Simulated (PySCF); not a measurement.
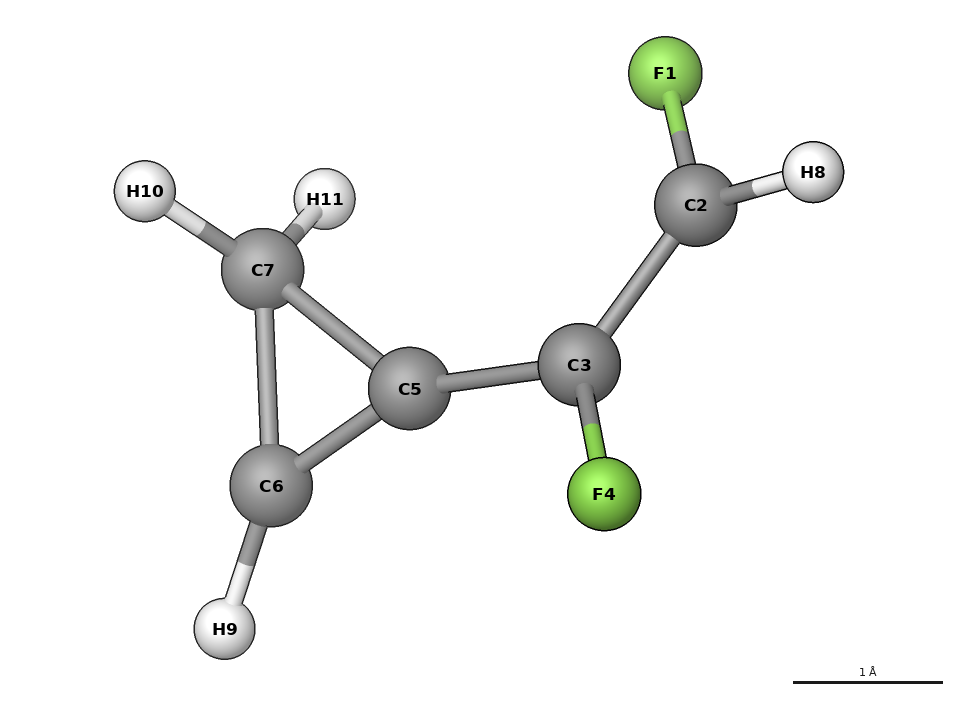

The atoms are numbered. Geometry: a frame of a GFN2-xTB molecular-dynamics simulation, not a minimum.

List the bonds and their lengths.

| bond | length (Å) | order |
| --- | --- | --- |
| F1–C2 | 1.310 | single |
| C2–C3 | 1.337 | double |
| C2–H8 | 1.054 | single |
| C3–F4 | 1.381 | single |
| C3–C5 | 1.429 | single |
| C5–C6 | 1.288 | double |
| C5–C7 | 1.545 | single |
| C6–C7 | 1.479 | single |
| C6–H9 | 1.067 | single |
| C7–H10 | 1.032 | single |
| C7–H11 | 1.132 | single |

Time and hardware: the PBE0/pcSseg-1 NMR shielding run behind this (11 atoms in its input) needed 29 s of wall time on one thread (processor not recorded).
